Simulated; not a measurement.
# States layer by layer in 12 layers of SrO(110)

The density of states of 12 layers of SrO(110), projected onto the atoms of each layer (PBEsol, 8 × 6 k-points in the plane). Symbols along the top name the layers, the dashed line is the valence edge. The brightest or darkest 1 % of values share one colour.

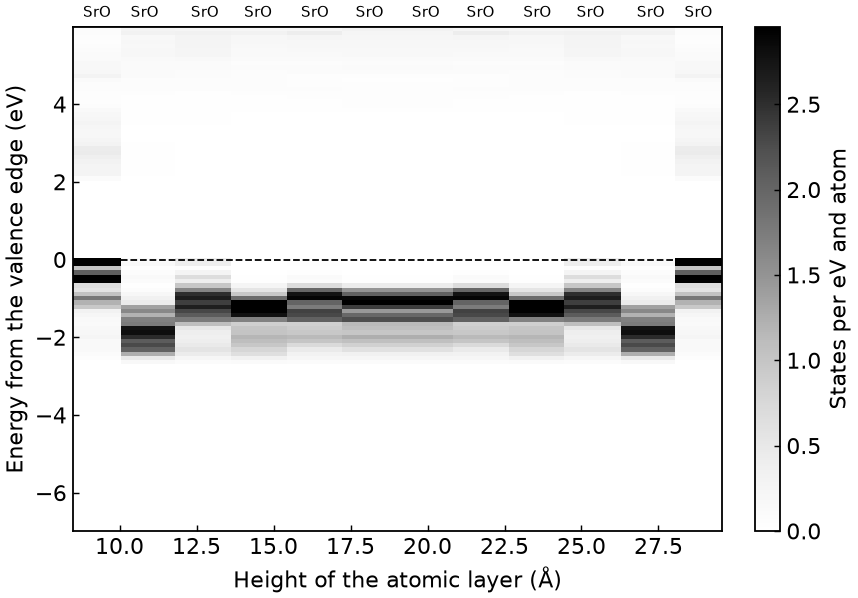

On this mesh of k-points the gap is 2.00 eV, and no layer has states in it. Only some of the empty bands were computed, so the map stops below the last of them and may lack states near its top.

Run time: 1.7 min on 4 threads of Arm Neoverse V1, shared host (SCF and DOS, PBEsol, SrO, 24 atoms, k-mesh 8×6×1, cutoff 420 eV).
